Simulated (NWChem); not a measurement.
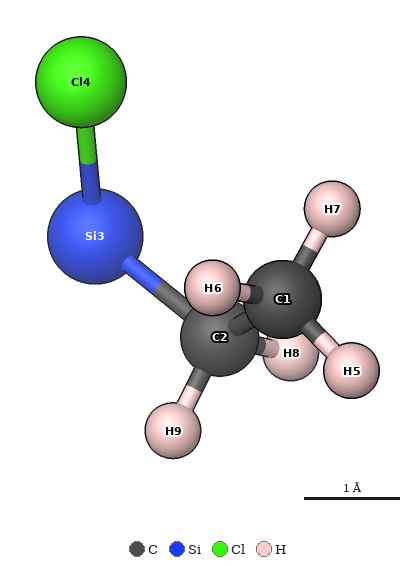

**Figure 1.** The structure as given in the input (ball-and-stick view, seen at a tilt; atoms are numbered from 1 in the order of the input). Bond lengths as drawn: Cl–Si 2.09 Å, C–C 1.52 Å, C–H 1.09 to 1.10 Å and C–Si 1.89 Å.

## Energy and gradient calculation, with input and output: C$_{2}$H$_{5}$ClSi (part 1 of 2)

System: C$_{2}$H$_{5}$ClSi, SMILES CC[Si]Cl.
Method: PBE0/def2-SVP, RKS (NWChem 7.3.0).

The geometry comes from this level: PBE0-D4/def2-TZVP.

Input
```
start c2h5clsi
title "C2H5ClSi"
memory 2200 mb
geometry units bohr noautosym nocenter noautoz
  C      0.75229997     1.61647173     0.19861022
  C     -1.30391103    -0.25076666    -0.52383208
  Si    -0.94240642    -3.79173547    -0.17083124
  Cl     2.70816651    -4.06669062     1.31751705
  H      0.16667384     3.56572422    -0.15363473
  H      2.48291116     1.27254157    -0.87021888
  H      1.24136109     1.45357734     2.19586176
  H     -3.07911975     0.14475302     0.49567516
  H     -1.85892359    -0.03174740    -2.52146157
end
basis spherical bse
  * library def2-SVP
end
dft
  xc pbe0
  mult 1
  grid xfine
  convergence energy 1e-08
  maxiter 100
  mulliken
  noprint "final vectors analysis"
end
task dft gradient
```

Launched with:
```bash
nwchem c2h5clsi.nw > c2h5clsi.out
```

Log
```
Northwest Computational Chemistry Package (NWChem) 7.3.0
             --------------------------------------------------------

           Job information
           ---------------

    nwchem branch   = 7.3.0
    use scalapack   = T
    input           = c2h5clsi.nw
    prefix          = c2h5clsi.
    data base       = ./c2h5clsi.db
    status          = startup
    nproc           =        1

           Memory information
           ------------------

    heap     =     72089596 doubles =      550.0 Mbytes
    stack    =     72089601 doubles =      550.0 Mbytes
    global   =    144179200 doubles =     1100.0 Mbytes (distinct from heap & stack)
    total    =    288358397 doubles =     2200.0 Mbytes
    verify   = yes
    hardfail = no

           Directory information
           ---------------------

  0 permanent = .
  0 scratch   = .

                                NWChem Input Module
                                -------------------

                                     C2H5ClSi
                                     --------

                             Geometry "geometry" -> ""
                             -------------------------

 Output coordinates in a.u. (scale by  1.000000000 to convert to a.u.)

  No.       Tag          Charge          X              Y              Z
 ---- ---------------- ---------- -------------- -------------- --------------
    1 C                    6.0000     0.75229997     1.61647173     0.19861022
    2 C                    6.0000    -1.30391103    -0.25076666    -0.52383208
    3 Si                  14.0000    -0.94240642    -3.79173547    -0.17083124
    4 Cl                  17.0000     2.70816651    -4.06669062     1.31751705
    5 H                    1.0000     0.16667384     3.56572422    -0.15363473
    6 H                    1.0000     2.48291116     1.27254157    -0.87021888
    7 H                    1.0000     1.24136109     1.45357734     2.19586176
    8 H                    1.0000    -3.07911975     0.14475302     0.49567516
    9 H                    1.0000    -1.85892359    -0.03174740    -2.52146157

      Atomic Mass
      -----------

      C                 12.000000
      Si                27.976930
      Cl                34.968850
      H                  1.007825

 Effective nuclear repulsion energy (a.u.)     194.6757619467

            Nuclear Dipole moment (a.u.)
            ----------------------------
        X                 Y               Z
 ---------------- ---------------- ----------------
    28.4883771800  -107.6189579500    17.2010430700

            XYZ format geometry
            -------------------
     9
 geometry
 C                     0.39810003     0.85540006     0.10510001
 C                    -0.69000005    -0.13270001    -0.27720002
 Si                   -0.49870004    -2.00650014    -0.09040001
 Cl                    1.43310010    -2.15200015     0.69720005
 H                     0.08820000     1.88690013    -0.08130000
 H                     1.31390010     0.67340005    -0.46050003
 H                     0.65690005     0.76920006     1.16200009
 H                    -1.62940012     0.07660000     0.26230002
 H                    -0.98370007    -0.01680000    -1.33430010

 ==============================================================================
                                internuclear distances
 ------------------------------------------------------------------------------
       center one      |      center two      | atomic units |       a.u.
 ------------------------------------------------------------------------------
    2 C                |   1 C                |     2.86993  |     2.86993
    3 Si               |   2 C                |     3.57684  |     3.57684
    4 Cl               |   3 Si               |     3.95189  |     3.95189
    5 H                |   1 C                |     2.06558  |     2.06558
    6 H                |   1 C                |     2.06293  |     2.06293
    7 H                |   1 C                |     2.06270  |     2.06270
    8 H                |   2 C                |     2.08499  |     2.08499
    9 H                |   2 C                |     2.08483  |     2.08483
 ------------------------------------------------------------------------------
                         number of included internuclear distances:          8
 ==============================================================================

 ==============================================================================
                                 internuclear angles
 ------------------------------------------------------------------------------
        center 1       |       center 2       |       center 3       |  degrees
 ------------------------------------------------------------------------------
    2 C                |   1 C                |   5 H                |   111.59
    2 C                |   1 C                |   6 H                |   111.23
    2 C                |   1 C                |   7 H                |   111.24
    5 H                |   1 C                |   6 H                |   107.87
    5 H                |   1 C                |   7 H                |   107.87
    6 H                |   1 C                |   7 H                |   106.83
    1 C                |   2 C                |   3 Si               |   123.15
    1 C                |   2 C                |   8 H                |   111.32
    1 C                |   2 C                |   9 H                |   111.32
    3 Si               |   2 C                |   8 H                |   103.04
    3 Si               |   2 C                |   9 H                |   103.03
    8 H                |   2 C                |   9 H                |   102.82
    2 C                |   3 Si               |   4 Cl               |   101.50
 ------------------------------------------------------------------------------
                            number of included internuclear angles:         13
 ==============================================================================

 Summary of "ao basis" -> "" (spherical)
 ------------------------------------------------------------------------------
       Tag                 Description            Shells   Functions and Types
 ---------------- ------------------------------  ------  ---------------------
 *                          def2-SVP                  on all atoms

                                 NWChem DFT Module
                                 -----------------

                                     C2H5ClSi

                      Basis "ao basis" -> "ao basis" (spherical)
                      -----
  [basis functions not shown]

 Summary of "ao basis" -> "ao basis" (spherical)
 ------------------------------------------------------------------------------
       Tag                 Description            Shells   Functions and Types
 ---------------- ------------------------------  ------  ---------------------
 C                          def2-SVP                 6       14   3s2p1d
 Si                         def2-SVP                 8       18   4s3p1d
 Cl                         def2-SVP                 8       18   4s3p1d
 H                          def2-SVP                 3        5   2s1p

 Summary of "ao basis" -> "ao basis" (spherical)
 ------------------------------------------------------------------------------
       Tag                 Description            Shells   Functions and Types
 ---------------- ------------------------------  ------  ---------------------
 C                          def2-SVP                 6       14   3s2p1d
 Si                         def2-SVP                 8       18   4s3p1d
 Cl                         def2-SVP                 8       18   4s3p1d
 H                          def2-SVP                 3        5   2s1p

  Caching 1-el integrals
  itol2e modified to match energy
  convergence criterion.
  tol_rho modified to match energy
  convergence criterion.

            General Information
            -------------------
          SCF calculation type: DFT
          Wavefunction type:  closed shell.
          No. of atoms     :     9
          No. of electrons :    48
           Alpha electrons :    24
            Beta electrons :    24
          Charge           :     0
          Spin multiplicity:     1
          Use of symmetry is: off; symmetry adaption is: off
          Maximum number of iterations: 100
          AO basis - number of functions:    89
                     number of shells:    43
          Convergence on energy requested:  1.00D-08
          Convergence on density requested:  1.00D-05
          Convergence on gradient requested:  5.00D-04

              XC Information
              --------------
                         PBE0 Method XC Functional
                     Hartree-Fock (Exact) Exchange  0.250
          PerdewBurkeErnzerhof Exchange Functional  0.750
            Perdew 1991 LDA Correlation Functional  1.000 local
           PerdewBurkeErnz. Correlation Functional  1.000 non-local
```

Cost: the NWChem run behind this (9 atoms in its input) took 25 s (wall time) on one thread of AMD EPYC 9R14 (Zen 4). The host was shared, so the time is rough.
